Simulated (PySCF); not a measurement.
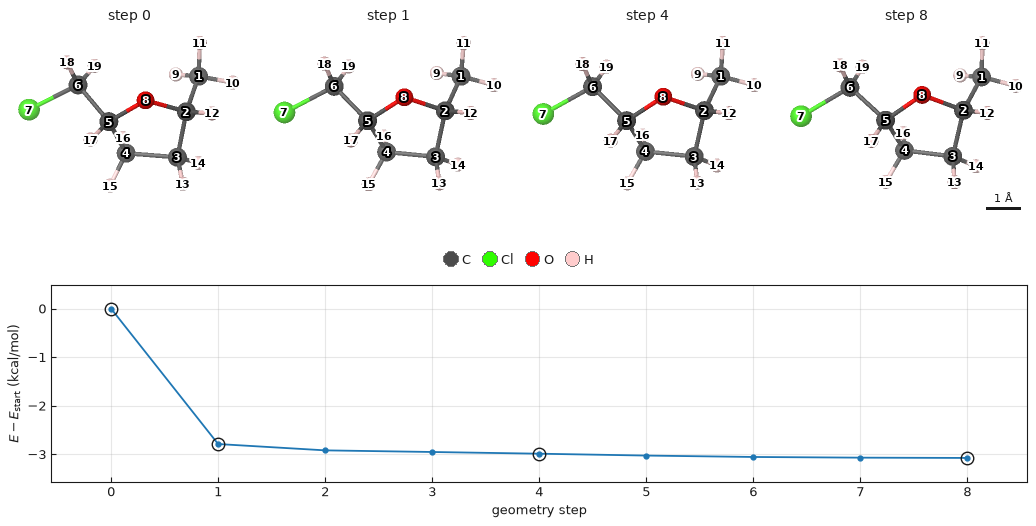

Frames of a relaxation of C6H11ClO, marked on the history of the run. A ball-and-stick model, seen face on.

The start comes from GFN2-xTB. Its atoms were then displaced at random by about 0.01 Å.

These are results of PBE0-D3(BJ)/def2-SVP geometry optimisation, gas phase (PySCF), not measurements. 

Describe the path.

Answer. After 8 geometry steps the energy has fallen by 3.07 kcal/mol. The atom that moves furthest after the best rigid fit is Cl7 (0.33 Å). Largest moves by element: Cl 0.33 Å, H 0.28 Å, O 0.25 Å, C 0.18 Å. Among the contacts that change: C3–C4 1.574 → 1.523 Å, C1–H9 1.073 → 1.102 Å, C5–C6 1.537 → 1.515 Å, C2–O8 1.445 → 1.423 Å. Bond angles that change, for instance: C4–C5–O8 109.3° → 106.3°, C2–C1–H9 114.2° → 111.4°, O8–C5–H17 106.5° → 109.3°. From step 0 to 1: Cl7 moves most (0.19 Å), energy −2.79 kcal/mol. From step 1 to 4: H9 moves most (0.07 Å), energy −0.20 kcal/mol. From step 4 to 8: H9 moves most (0.12 Å), energy −0.09 kcal/mol.

Cost: the PBE0-D3(BJ)/def2-SVP geometry optimisation behind this (19 atoms in its input) needed 1.8 min on one thread of AMD EPYC 7B13, with a peak memory of 0.82 GiB. The host was shared with other jobs, which can slow a run.
